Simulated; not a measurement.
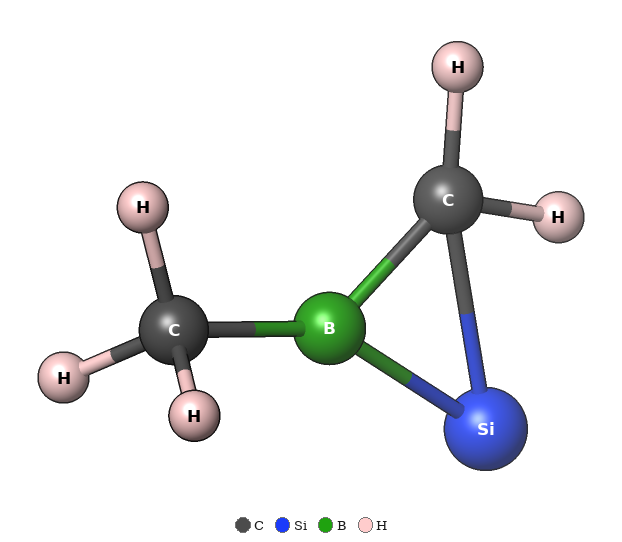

The geometry was computed by an optimisation with PBE0-D4/def2-TZVP. No frequency run is at hand to confirm it as a minimum. Properties computed with RKS PBE0-D4/def2-TZVPP.

**Estimate the HOMO energy (Kohn–Sham orbital).**

−6.06 eV.

**Estimate the dispersion correction.**

−14.2 kJ/mol.

**Estimate the LUMO energy (Kohn–Sham orbital).**

−1.91 eV.

Timing: the PBE0-D4/def2-TZVPP run behind this (9 atoms in its input) took 2.8 s of wall time on 2 threads of Arm Neoverse V2. The host was shared, so the time is rough. The program was a development build.
